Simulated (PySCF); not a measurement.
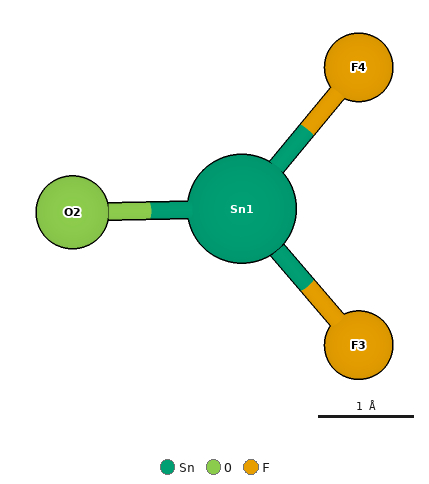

The structure (ball-and-stick view, seen at a tilt; atoms are numbered from 1 in the order of the input). Sticks mark near contacts.

## Single-point calculation, with input and output: SnOF2

The run: single-point calculation of SnOF2. Method and program: RHF/lanl2dz, tda (PySCF 2.14.0).

The input:
```python
from pyscf import gto, scf, tdscf

mol = gto.M(
    atom='Sn -0.0551 -0.0955 -0.0059; O -0.9861 -1.7082 -0.1054; F 1.8561 0.2846 0.0627; F -0.6817 1.7497 0.0627',
    basis='lanl2dz',
    ecp={'Sn': 'lanl2dz'},
    charge=0,
    spin=0,
    symmetry=True,
    verbose=4,
)
mf = scf.RHF(mol)
mf.kernel()
td = tdscf.TDA(mf)
td.nstates = 6
td.kernel()
td.analyze(verbose=3)
mf.dip_moment()
print('orbital energies (hartree):', mf.mo_energy[..., max(0, mol.nelec[1]-3):mol.nelec[0]+3].round(4))
```

Hardware: 1 CPU thread, shared host.

Command:
```bash
OMP_NUM_THREADS=1 python input.py
```

Log:
```
PySCF version 2.14.0

[INPUT] verbose = 4
[INPUT] num. atoms = 4
[INPUT] num. electrons = 30
[INPUT] charge = 0
[INPUT] spin (= nelec alpha-beta = 2S) = 0
[INPUT] symmetry True subgroup None
[INPUT] Mole.unit = angstrom
[INPUT] Symbol           X                Y                Z      unit          X                Y                Z       unit  Magmom
[INPUT]  1 Sn    -0.055100000000  -0.095500000000  -0.005900000000 AA   -0.104123909464  -0.180468844896  -0.011149384135 Bohr   0.0
[INPUT]  2 O     -0.986100000000  -1.708200000000  -0.105400000000 AA   -1.863458931434  -3.228030165982  -0.199177133529 Bohr   0.0
[INPUT]  3 F      1.856100000000   0.284600000000   0.062700000000 AA    3.507520659805   0.537816055051   0.118485828010 Bohr   0.0
[INPUT]  4 F     -0.681700000000   1.749700000000   0.062700000000 AA   -1.288226299116   3.306453800151   0.118485828010 Bohr   0.0

nuclear repulsion = 65.1748009779112
point group symmetry = C1
symmetry origin: [0. 0. 0.]
symmetry axis x: [1. 0. 0.]
symmetry axis y: [0. 1. 0.]
symmetry axis z: [0. 0. 1.]
num. orbitals of irrep A = 35
number of shells = 19
number of NR pGTOs = 87
number of NR cGTOs = 35
basis = lanl2dz
ecp = {'Sn': 'lanl2dz'}

******** <class 'pyscf.scf.hf.RHF'> ********
method = RHF
initial guess = minao
damping factor = 0
level_shift factor = 0
DIIS = <class 'pyscf.scf.diis.CDIIS'>
diis_start_cycle = 1
diis_space = 8
diis_damp = 0
SCF conv_tol = 1e-09
SCF conv_tol_grad = None
SCF max_cycles = 50
direct_scf = True
direct_scf_tol = 1e-13
Set gradient conv threshold to 3.16228e-05
Initial guess from minao.
init E= -269.068608615003
  HOMO = -0.417935994066147  LUMO = -0.0297608354925885  gap/eV = 10.56278
cycle= 1 E= -276.659231538602  delta_E= -7.59  |g|= 1.08  |ddm|=  2.5
  HOMO = -0.249202021016628  LUMO = -0.030428872568162  gap/eV = 5.95312
cycle= 2 E= -276.569894315619  delta_E= 0.0893  |g|= 1.34  |ddm|= 1.91
  HOMO = -0.506895839818755  LUMO = -0.0772274818349246  gap/eV = 11.69187
cycle= 3 E= -276.970007074138  delta_E= -0.4  |g|= 0.229  |ddm|= 1.07
  HOMO = -0.4727594018973  LUMO = -0.0573817121502174  gap/eV = 11.30300
cycle= 4 E= -276.982180518841  delta_E= -0.0122  |g|= 0.066  |ddm|= 0.201
  HOMO = -0.48914948972259  LUMO = -0.0402778508867616  gap/eV = 12.21442
cycle= 5 E= -276.984782119322  delta_E= -0.0026  |g|= 0.0265  |ddm|= 0.0925
  HOMO = -0.496134912099036  LUMO = -0.0333999004836304  gap/eV = 12.59166
cycle= 6 E= -276.985877109747  delta_E= -0.00109  |g|= 0.0108  |ddm|= 0.0882
  HOMO = -0.501680937587791  LUMO = -0.0322392106130307  gap/eV = 12.77416
cycle= 7 E= -276.986148096151  delta_E= -0.000271  |g|= 0.00371  |ddm|= 0.0587
  HOMO = -0.504247742268764  LUMO = -0.0318210265559215  gap/eV = 12.85539
cycle= 8 E= -276.986172896654  delta_E= -2.48e-05  |g|= 0.000775  |ddm|= 0.019
  HOMO = -0.504697931546882  LUMO = -0.0317903066663491  gap/eV = 12.86847
cycle= 9 E= -276.986173630647  delta_E= -7.34e-07  |g|= 0.000163  |ddm|= 0.00283
  HOMO = -0.504695971644491  LUMO = -0.0317993251527727  gap/eV = 12.86817
cycle= 10 E= -276.986173650339  delta_E= -1.97e-08  |g|= 4.29e-05  |ddm|= 0.000346
  HOMO = -0.504702367162501  LUMO = -0.0317950757727756  gap/eV = 12.86846
cycle= 11 E= -276.986173652084  delta_E= -1.75e-09  |g|= 1.8e-05  |ddm|= 0.000108
  HOMO = -0.504705135385281  LUMO = -0.0317941215951187  gap/eV = 12.86856
cycle= 12 E= -276.986173652195  delta_E= -1.11e-10  |g|= 7.69e-06  |ddm|= 2.16e-05
  HOMO = -0.504702540335583  LUMO = -0.031794219587753  gap/eV = 12.86849
```

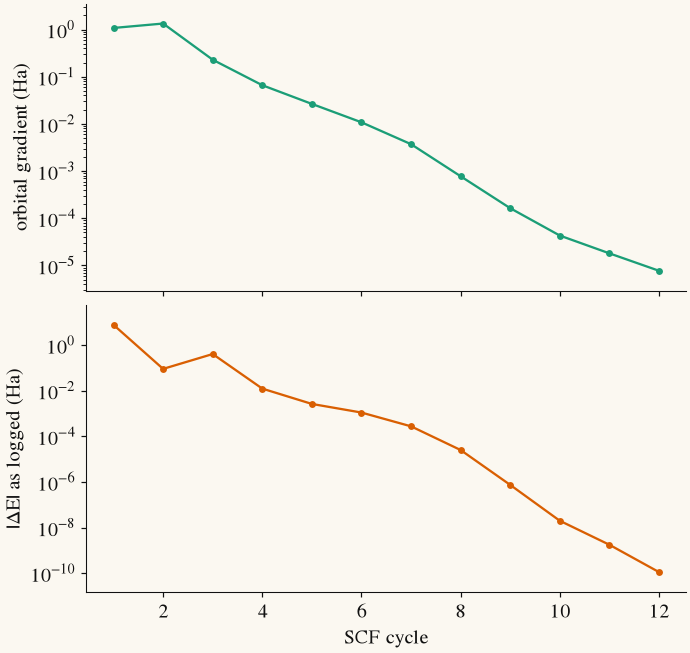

Convergence of the self-consistent field: orbital gradient and size of the energy change against the SCF cycle. The residual falls almost steadily, with no more than small rises.

```
Extra cycle  E= -276.986173652212  delta_E= -1.61e-11  |g|= 5.67e-06  |ddm|= 1.02e-05
converged SCF energy = -276.986173652212

******** <class 'pyscf.tdscf.rhf.TDA'> for <class 'pyscf.scf.hf.RHF'> ********
nstates = 6 singlet
deg_eia_thresh = 1.000e-03
wfnsym = None
conv_tol = 1e-05
eigh lindep = 1e-12
eigh level_shift = 0
eigh max_cycle = 100

Excitation energies (eV)
[2.88264796 2.90416186 5.58682589 6.35911867 6.96825887 8.15136352]

** Singlet excitation energies and oscillator strengths **
Excited State   1:    A      2.88265 eV    430.11 nm  f=0.0142
Excited State   2:    A      2.90416 eV    426.92 nm  f=0.0138
Excited State   3:    A      5.58683 eV    221.92 nm  f=0.1037
Excited State   4:    A      6.35912 eV    194.97 nm  f=0.0000
Excited State   5:    A      6.96826 eV    177.93 nm  f=0.1447
Excited State   6:    A      8.15136 eV    152.10 nm  f=0.3194
Dipole moment(X, Y, Z, Debye):  0.10437,  0.18040,  0.01135
orbital energies (hartree): [-0.5099 -0.5095 -0.5047 -0.0318 -0.0193  0.0883]
```

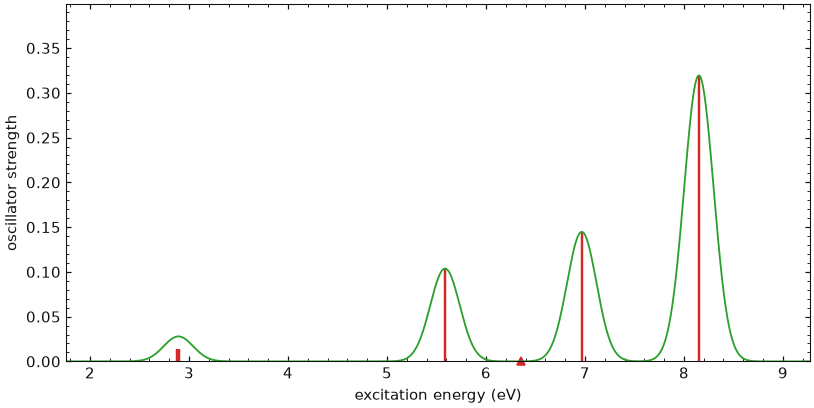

Computed excitations as sticks (degenerate states added up, dark ones marked on the axis), with a Gaussian envelope of 0.35 eV full width at half maximum, scaled to the tallest. Of the 6 states the lowest lies at 2.88 eV (f = 0.014); the strongest line is at 8.15 eV, or 152 nm (f = 0.319).

Summary:

```tsv
quantity	value
outcome	converged
SCF energy	−276.986174 hartree
dipole moment	0.21 D
wall time	1.7 s
```

Hardware used: one thread of Arm Neoverse N1. The machine was shared with other jobs.
